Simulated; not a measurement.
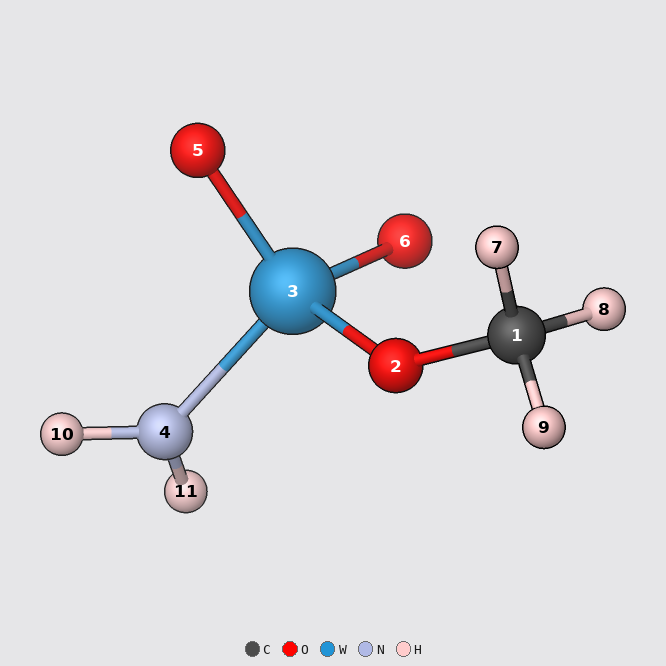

The atoms are numbered. Charge 0, singlet. The geometry was computed by an optimisation with PBE0-D4/def2-TZVP.

Question: What is the geometry at W3?

Answer: W3 has 4 neighbours (O2 at 1.87, N4 at 1.94, O5 at 1.71, O6 at 1.71 Å); the arrangement is tetrahedral.

Question: How are the neighbours of atom 1 arranged?

Answer: C1 has 4 neighbours (O2 at 1.41, H7 at 1.09, H8 at 1.09, H9 at 1.09 Å); the arrangement is tetrahedral.

Question: Describe the coordination of atom 2.

Answer: O2 has 2 neighbours (C1 at 1.41, W3 at 1.87 Å); the arrangement is bent.

Question: What is the dihedral angle C1–O2–W3–O6?

Answer: 45° in size, that is gauche.

Timing: a run of the PBE0-D4/def2-TZVP relaxation behind this (11 atoms in its input) took 39 s (wall time) on 4 threads of Intel Xeon 6975P-C. The host was shared, so the time is rough. The program was a development build.
